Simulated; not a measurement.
## YN (model cell, started as CsCl type): from the cell to its phonons

Task: relax YN (model cell, started as CsCl type), then find its harmonic phonons.

Method: DFT LDA, scalar-relativistic, plane waves, PAW.

The structure was built from a prototype and need not be the compound's stable phase.

## Step 1: The starting structure

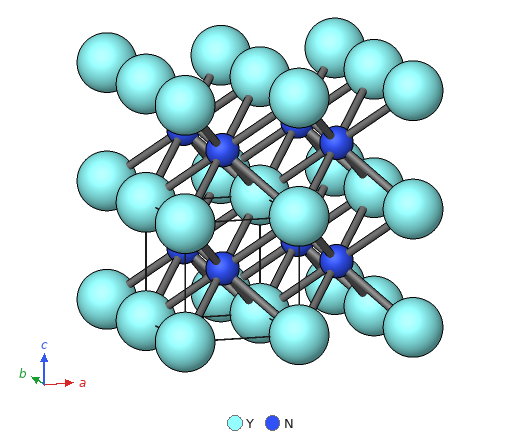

The cell as given, slightly off an axis (yttrium teal, nitrogen blue). 2×2×2 cells are drawn. Some periodic images of atoms are drawn too.

As a file:

```
Y N
1.0
     2.83410    0.00000    0.00000
     0.00000    2.83410    0.00000
     0.00000    0.00000    2.83410
Y N
1 1
Direct
  0.00000 0.00000 0.00000
  0.50000 0.50000 0.50000
```

## Step 2: Coarse relaxation

A rough relaxation comes first, because large forces or stress need no tight tolerances yet.

Contents of input.yaml:

```yaml
crystal:
  lattice:
    - [2.8341, 0.0, 0.0]
    - [0.0, 2.8341, 0.0]
    - [0.0, 0.0, 2.8341]
  atoms:
    - { symbol: "Y", position: [0.0, 0.0, 0.0] }
    - { symbol: "N", position: [0.5, 0.5, 0.5] }
kpoints:
  mp_grid: { grid: [8, 8, 8] }
hamiltonian:
  xc: lda
scf:
  occupations: { method: gaussian, width: 0.1 }
output:
  forces: true
  stress: true
  eigenvalues: true
relax:
  adjacent_minimum: "off"
  f_tol: 0.05
  max_steps: 80
  cell: { stress_tol: 0.5 }
```

The run is started by

```
dft run input.yaml --threads 4 --pin off --max-ram 7168MiB --backend cpu --events-out ev --progress --plain --runs-dir out
```

Numbers of over 12 decimals in the logs are rounded to 6 here.

The log of the run:

```text
The last accepted step is kept in <dir> (removed where the run ends without a failure and the disk answers)
Engine: dft, x86_64-unknown-linux-gnu
Pseudopotentials: kind: paw
Pseudopotential: Y, paw, valence charge 11, recommended cutoff 420 eV (normal), Y.paw
Pseudopotential: N, paw, valence charge 5, recommended cutoff 420 eV (normal), N.paw
Functional definition: SPW92
  exchange = slater_x
[...]
--- Relaxed structure (5 steps of the walk, 5 accepted, 2 SCFs on fresh bases) ---
  F+E_penalty+E_count = -4121.46388542 eV   max|allowed force component| = 1.068e-30 eV/Å   (the final SCF, on the basis selected at the relaxed cell)
  cell:  # Å, volume = 25.2011 Å³
    - [2.931838, 0, 0]
    - [0, 2.931838, 0]
    - [0, 0, 2.931838]
  atoms:
    - { symbol: Y, position: [0, 0, 0] }
    - { symbol: N, position: [0.5, 0.5, 0.5] }
[key lines of the parts left out:]
SCF converged after 7 iterations
Free energy (F): -4121.463885 eV
Fermi energy:    14.717233 eV
P = ⅓ Tr σ = 0.0252 GPa (0.252 kbar)
```

Run time: 2.3 s. Hardware: 4 threads of Intel Xeon Platinum 8259CL at 2.50GHz (Skylake/Cascade Lake), shared host; peak memory 0.35 GiB.

The steps of the relaxation:

```csv
step,energy less that of the first step (eV),largest force component (eV/Å),pressure (GPa),volume (Å³)
1,0.0000,0.0000,22.00,22.76
2,-0.1132,0.0000,-7.33,26.23
3,-0.1415,0.0000,-1.06,25.27
4,-0.1424,0.0000,0.07,25.11
5*,-0.1534,0.0000,0.66,25.11
6,-0.1533,0.0000,0.02,25.20
7*,-0.1535,0.0000,0.03,25.20
```

Relaxation steps marked * repeat the geometry before them on a plane-wave basis chosen anew for their cell, so energy and pressure can jump there.

The run keeps the 48 symmetry operations that it works with, so distortions that break them were not tested.

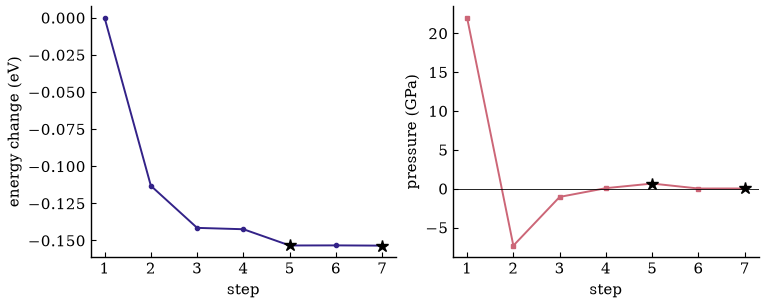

Energy and pressure along the relaxation. Stars mark steps on a basis chosen anew.

```csv
"conventional cell, symmetrised",before,after,change
a (Å),2.834,2.932,+3.4 %
b (Å),2.834,2.932,+3.4 %
c (Å),2.834,2.932,+3.4 %
volume (Å³/atom),11.38,12.60,+10.7 %
```

Final coordinates:

```xyz
2
Lattice="2.9318 0.0000 0.0000 0.0000 2.9318 0.0000 0.0000 0.0000 2.9318" Properties=species:S:1:pos:R:3 pbc="T T T"
Y     0.0000    0.0000    0.0000
N     1.4659    1.4659    1.4659
```

This step gave:

- pressure: 0.02515 GPa
- volume per atom: 12.60 Å³
- gap on the k-mesh: 0 eV

In this step the volume went from 11.38 to 12.60 Å³/atom.

## Step 3: Bringing the structure to rest

Harmonic phonons are second derivatives at a point where the forces vanish, and they are wanted at zero stress, so atoms and cell are relaxed first.

Contents of input.yaml:

```yaml
crystal:
  lattice:
    - [2.9318380104, 0.0, 0.0]
    - [0.0, 2.9318380104, 0.0]
    - [0.0, 0.0, 2.9318380104]
  atoms:
    - { symbol: "Y", position: [0.0, 0.0, 0.0] }
    - { symbol: "N", position: [0.5, 0.5, 0.5] }
kpoints:
  mp_grid: { grid: [12, 12, 12] }
hamiltonian:
  xc: lda
scf:
  occupations: { method: gaussian, width: 0.1 }
output:
  forces: true
  stress: true
  eigenvalues: true
  write_density: true
  write_potential: true
  elf: true
  volumetric_format: npy
relax:
  adjacent_minimum: "off"
  f_tol: 0.005
  max_steps: 80
  cell: { stress_tol: 0.05 }
```

The log of the run:

```text
[...]
Crystal: 2 atoms, lattice volume = 25.201 Å³
Basis set: ecut = 420 eV, 485 PW (Γ)
Bands: 12, of which v1, the nominal top of the filled ones, is band 8 counted from 1 (7 counted from 0)
Symmetry: 48 space group operations
[...]
k-points: 84 of 1728
[...]
SCF iter   1: F=—  HF=-4121.466714 eV  |F-HF|=—  |Δ(HF+E_count)|=         —  Δρ=8.32e-3  dr2=9.78e-3  ethr=1.77e-3  ⟨swp⟩=5.0  Hψ=5202  notcnv=0
[...]
SCF iter   6: F=-4121.464234 eV  HF=-4121.464234 eV  |F-HF|=1.06e-8  |Δ(HF+E_count)|=   8.12e-8  Δρ=7.06e-6  dr2=1.21e-8  ethr=6.25e-10  ⟨swp⟩=7.1  Hψ=5383  notcnv=0
SCF 1 converged in 6 iterations: F = -4121.464234 eV  dr2 = 1.21e-8
[...]
relax step   1: F+E_penalty+E_count = -4121.46423387 eV  Δ(F+E_penalty+E_count) = +0.000e0 eV  max|allowed force component| = 5.555e-30 eV/Å  Δτ_max = 0.0000 Å  P = +0.032 GPa  Ω = 25.201 Å³  (6 SCF iters, dr2 threshold 1.00e-7 eV, accepted)
[...]
SCF iter   7: F=-4121.464234 eV  HF=-4121.464234 eV  |F-HF|=1.82e-12  |Δ(HF+E_count)|=    0.00e0  Δρ=1.68e-10  dr2=4.34e-18  ethr=1.00e-12  ⟨swp⟩=1.8  Hψ=2712  notcnv=0
SCF 2 converged in 7 iterations: F = -4121.464234 eV  dr2 = 4.34e-18
relax step   2: F+E_penalty+E_count = -4121.46423388 eV  Δ(F+E_penalty+E_count) = -8.210e-9 eV  max|allowed force component| = 5.407e-30 eV/Å  Δτ_max = 0.0000 Å  P = +0.032 GPa  Ω = 25.201 Å³  stress off target by 3.18e-2 GPa  SCF on the basis re-selected at this cell (its energy is not comparable with the rows above)  (7 SCF iters)
[...]
SCF converged after 7 iterations
Free energy (F): -4121.464234 eV
[...]
Internal energy: -4121.462327 eV  (E = F + TS)
E sigma→0 (E₀):  -4121.463280 eV
Entropy (-TS):   -0.001907 eV (-0.953 meV/atom)
Fermi energy:    14.725770 eV
[...]
--- Stress (GPa, compression-positive) ---
        0.031783       0.000000       0.000000
        0.000000       0.031783       0.000000
        0.000000       0.000000       0.031783
  P = ⅓ Tr σ = 0.0318 GPa (0.318 kbar)
--- Band table (eV; the first three rows and the last of 84) ---
  k-point 0: bands = [... 4 lower, 1.0725, 13.9068, 13.9068, 14.8238, 14.8238, 14.8238, 20.4146, 22.1676]
  k-point 1: bands = [... 4 lower, 1.2094, 13.5513, 13.9715, 14.7262, 14.7262, 15.1372, 20.7653, 22.1633]
  k-point 2: bands = [... 4 lower, 1.5723, 12.6599, 14.1558, 14.4606, 14.4606, 16.0885, 21.5947, 22.1786]
  k-point 83: bands = [... 4 lower, 3.4803, 9.6381, 9.6381, 9.6381, 23.0581, 23.0581, 23.0581, 25.0386]
--- Relaxed structure (1 steps of the walk, 1 accepted, 1 SCFs on fresh bases) ---
[...]
cell:  # Å, volume = 25.2011 Å³
    - [2.9318380104, 0.0, 0.0]
    - [0.0, 2.9318380104, 0.0]
    - [0.0, 0.0, 2.9318380104]
  atoms:
    - { symbol: Y, position: [0.0, 0.0, 0.0] }
    - { symbol: N, position: [0.5, 0.5, 0.5] }
```

Elapsed: 1.4 s, on 4 threads; peak memory 0.38 GiB; 4.1 s of CPU time.

Little changed from the start: no atom moved by 0.005 Å and no cell edge by 0.1 %.

This step gave:

| Item | Value |
| --- | --- |
| pressure | 0.03178 GPa |

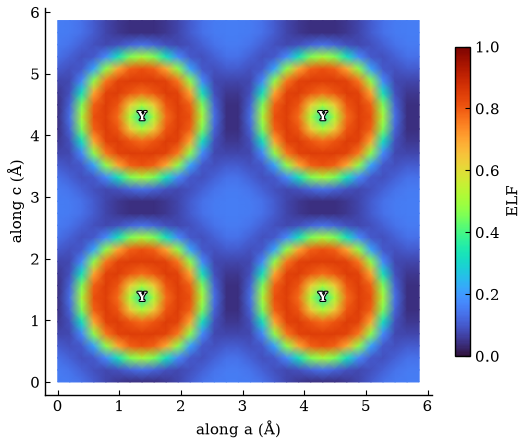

ELF in the ac plane at fractional y = 0.000, with atoms of Y within 0.2 Å of it. It is the smooth field of the valence electrons, not physical close to the nuclei. The map starts off the cell's origin, so that atoms lie inside it.

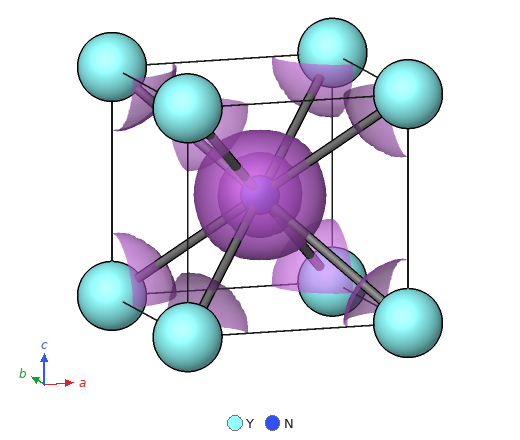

Surface of ELF = 0.78.

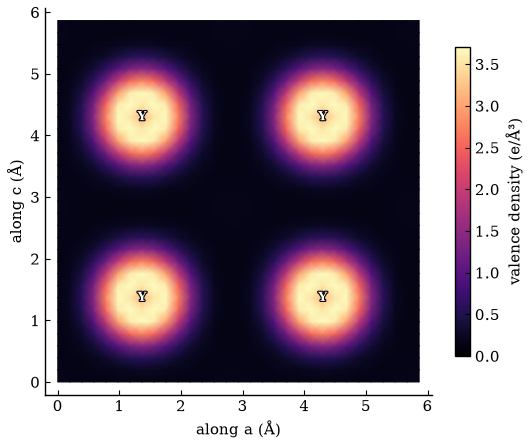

Valence density in the ac plane at fractional y = 0.000, with atoms of Y within 0.2 Å of it. It is the smooth field of the valence electrons, not physical close to the nuclei. The map starts off the cell's origin, so that atoms lie inside it.

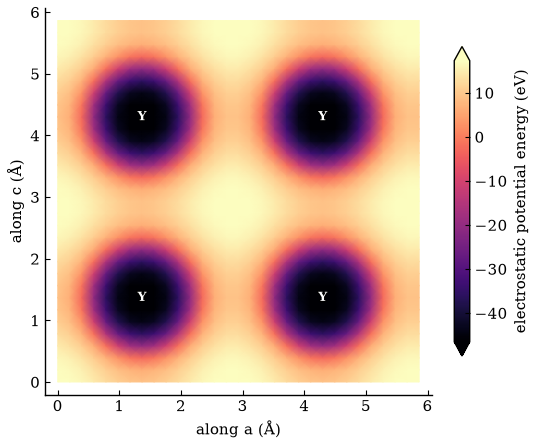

Electrostatic potential energy in the ac plane at fractional y = 0.000, with atoms of Y within 0.2 Å of it. With pseudopotentials it is smooth inside the atoms' cores, unlike the true potential. The map starts off the cell's origin, so that atoms lie inside it.

In this step the volume went from 12.60 to 12.60 Å³/atom.

## Step 4: Relaxing to small forces for the phonons

Phonons need a cell at rest on their own settings, so the relaxation is repeated with tight tolerances on forces and stress on the k mesh and occupations of the first response run.

input.yaml, the sections that differ from step 3:

```yaml
scf:
  occupations: { method: methfessel_paxton, width: 0.15 }
relax:
  adjacent_minimum: "off"
  f_tol: 0.001
  max_steps: 60
  cell: { stress_tol: 0.01 }
# crystal, kpoints, hamiltonian, output: as in step 3
```

The log of the run:

```text
[...]
Crystal: 2 atoms, lattice volume = 25.201 Å³
Basis set: ecut = 420 eV, 485 PW (Γ)
Bands: 12, of which v1, the nominal top of the filled ones, is band 8 counted from 1 (7 counted from 0)
Symmetry: 48 space group operations
[...]
k-points: 84 of 1728
[...]
k-point 83: bands = [... 4 lower, 3.4789, 9.6366, 9.6366, 9.6366, 23.0535, 23.0535, 23.0535, 25.0319]
--- Relaxed structure (3 steps of the walk, 3 accepted, 1 SCFs on fresh bases) ---
[...]
cell:  # Å, volume = 25.2061 Å³
    - [2.932032, 0, 0]
    - [0, 2.932032, 0.0]
    - [0, 0.0, 2.932032]
  atoms:
    - { symbol: Y, position: [0, 0, 0] }
    - { symbol: N, position: [0.5, 0.5, 0.5] }
[key lines of the parts left out:]
SCF converged after 4 iterations
Free energy (F): -4121.463324 eV
Fermi energy:    14.724439 eV
P = ⅓ Tr σ = 0.0005 GPa (0.005 kbar)
```

It took 2.2 s on 4 threads; peak memory 0.39 GiB; 6.8 s of CPU time.

Little changed from the start: no atom moved by 0.005 Å and no cell edge by 0.1 %.

Numbers from this step:

| Property | Result |
| --- | --- |
| pressure | 4.91e-4 GPa |

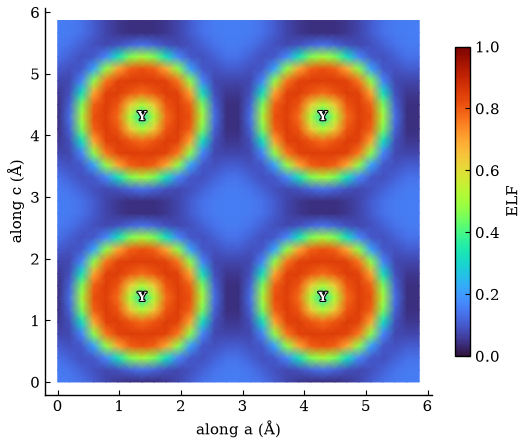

ELF in the ac plane at fractional y = 0.000, with atoms of Y within 0.2 Å of it. It is the smooth field of the valence electrons, not physical close to the nuclei. The map starts off the cell's origin, so that atoms lie inside it.

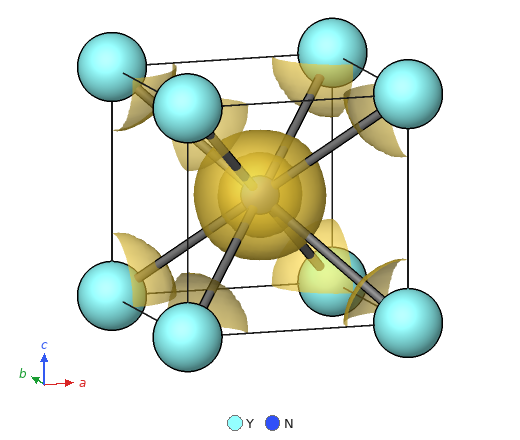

Surface of ELF = 0.78.

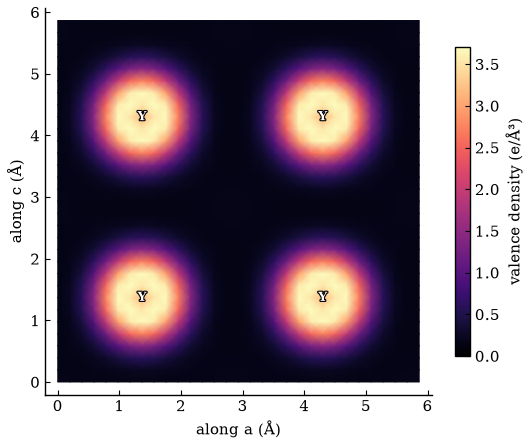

Valence density in the ac plane at fractional y = 0.000, with atoms of Y within 0.2 Å of it. It is the smooth field of the valence electrons, not physical close to the nuclei. The map starts off the cell's origin, so that atoms lie inside it.

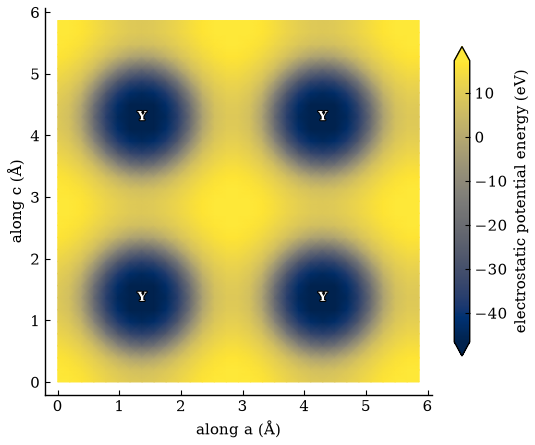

Electrostatic potential energy in the ac plane at fractional y = 0.000, with atoms of Y within 0.2 Å of it. With pseudopotentials it is smooth inside the atoms' cores, unlike the true potential. The map starts off the cell's origin, so that atoms lie inside it.

The forces vanish by symmetry and the pressure is 0.000 GPa, within the tolerances set. The cell now holds 12.60 Å³/atom.

## Step 5: Zone-centre response

The zone centre comes first: it holds the modes that light can see, as far as symmetry allows. No field response is asked, since the mesh shows no gap.

input.yaml, the sections that differ from step 4:

```yaml
crystal:
  lattice:
    - [2.9320316301, 0.0, 0.0]
    - [0.0, 2.9320316301, 0.0]
    - [0.0, 0.0, 2.9320316301]
  atoms:
    - { symbol: "Y", position: [0.0, 0.0, 0.0] }
    - { symbol: "N", position: [0.5, 0.5, 0.5] }
output:
  eigenvalues: true
phonons:
  method: dfpt
# kpoints, hamiltonian, scf: as in step 4
# relax: removed
```

The log of the run:

```text
[...]
Crystal: 2 atoms, lattice volume = 25.206 Å³
Basis set: ecut = 420 eV, 485 PW (Γ), exchange–correlation on 40×40×40 points (8 copies of the dense FFT grid, shifted against one another)
Bands: 12, of which v1, the nominal top of the filled ones, is band 8 counted from 1 (7 counted from 0)
Symmetry: 48 space group operations
k-points: 196 of 1728 (irreducible under 8 space group operations, time reversal used)
[...]
SCF iter   1: F=—  HF=-4121.465849 eV  |F-HF|=—  |Δ(HF+E_count)|=         —  Δρ=8.29e-3  dr2=9.56e-3  ethr=1.77e-3  ⟨swp⟩=5.0  Hψ=12241  notcnv=0
[...]
SCF iter   8: F=-4121.463325 eV  HF=-4121.463325 eV  |F-HF|=1.82e-12  |Δ(HF+E_count)|=  1.01e-10  S|Δr|=    0.00e0  Δρ=7.31e-8  dr2=9.47e-13  ethr=1.00e-12  ⟨swp⟩=4.2  Hψ=10420  notcnv=0
SCF 1 converged in 8 iterations: F = -4121.463325 eV  dr2 = 9.47e-13
[...]
DFPT response loops at Γ: preconditioner auto → Kerker (q_TF=auto, 2.529 Å⁻¹) (partly filled bands, converged f_vac=0.000); β = 1.00, the filter's whole step (`scf.mixing.beta` (0.50) is not read by the response loops under this deck's `scf.mixing.preconditioner`; to damp them name `kerker` or `kerker_dos`, under which they read `scf.mixing.beta`, and type it under 1.00, their step now; both keys bind the ground state too); Broyden in place of MSR1
SCF converged after 8 iterations
[...]
Free energy (F): -4121.463325 eV
[...]
Internal energy: -4121.463272 eV  (E = F + TS)
E sigma→0 (E₀):  -4121.463312 eV
Entropy (-TS):   -0.000053 eV (-0.027 meV/atom)
Fermi energy:    14.724439 eV
[...]
--- Band table (eV; the first three rows and the last of 196) ---
  k-point 0: bands = [... 4 lower, 1.0711, 13.9034, 13.9034, 14.8219, 14.8219, 14.8219, 20.4088, 22.1621]
  k-point 1: bands = [... 4 lower, 1.2081, 13.5485, 13.9680, 14.7242, 14.7242, 15.1345, 20.7595, 22.1579]
  k-point 2: bands = [... 4 lower, 1.5707, 12.6574, 14.1523, 14.4586, 14.4586, 16.0851, 21.5890, 22.1733]
  k-point 195: bands = [... 4 lower, 3.4789, 9.6366, 9.6366, 9.6366, 23.0535, 23.0535, 23.0535, 25.0319]
--- Phonons (Γ-DFPT): 2 representative perturbations + reference, on 196 of 1728 k-points (Σ response iterations 6) ---
  k mesh reduced under 8 symmetry operations, with k and −k counted as one. Each operation leaves every solved perturbation unchanged. A smaller set is not used because it would not reduce the number of displacements times k-points to solve
  ASR residual: 7.817e-5 → 0.000e0 eV/Å²; symmetrization residual: 1.796e-7 eV/Å²
  ASR residual per site (eV/Å²): 7.82e-5 2.76e-5
  Γ frequencies (cm⁻¹): -213.59 -213.59 -213.59 0.00 0.00 0.00
  non-analytic LO–TO correction: not included (Born effective charges unavailable; polar crystals: no LO–TO splitting at Γ)
```

It took 4.3 s on 4 threads; peak memory 0.53 GiB.

Reading the cycles: dr2 is the Hartree energy of the density residual (eV), the measure of convergence; HF is the Harris–Foulkes estimate of the energy, which meets the free energy F at convergence.

This step gave:

| Quantity | Value |
| --- | --- |
| sum-rule residual before enforcement | 7.82e-5 eV/Å² |
| point group | m-3m |
| highest optical mode at the zone centre (no LO-TO term) | -213.6 cm⁻¹ |
| lowest optical zone-centre mode | -213.6 cm⁻¹ |

Patterns of degenerate modes are one choice out of their space. The modes at Γ (shares of kinetic energy by element, %) (negative means imaginary):

```csv
mode,frequency (cm⁻¹),symmetry,Y %,N %
1,-213.6,T1u,14,86
2,-213.6,T1u,14,86
3,-213.6,T1u,14,86
4,0.0,acoustic,86,14
5,0.0,acoustic,86,14
6,0.0,acoustic,86,14
```

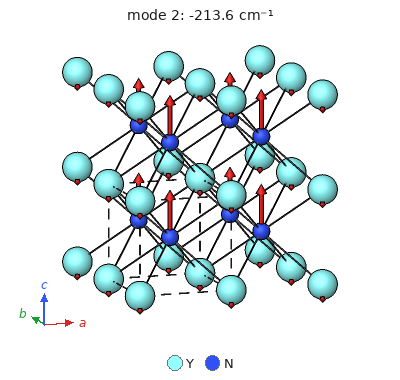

Displacement patterns of mode 2 at Γ; arrows are exaggerated. 2×2×2 cells are drawn. Some periodic images of atoms are drawn too.

Before it was imposed, the acoustic sum rule was missed by 7.8e-5 eV/Å². Small misses are needed for a sound result but don't prove that mesh and cutoff are converged. The lowest optical mode is imaginary, 213.6i cm⁻¹, so the energy falls along it.

[end of part 1 of 2]

[Logs are printed without paths, hosts, clocks, repeated set-up lines and the standing remarks that a program may print on its own settings, such as how far it seeks lower states.]

[Hosts, paths, dates, database ids (printed as entryN), source tags and the programs' standing remarks are cut or masked in the printed files.]
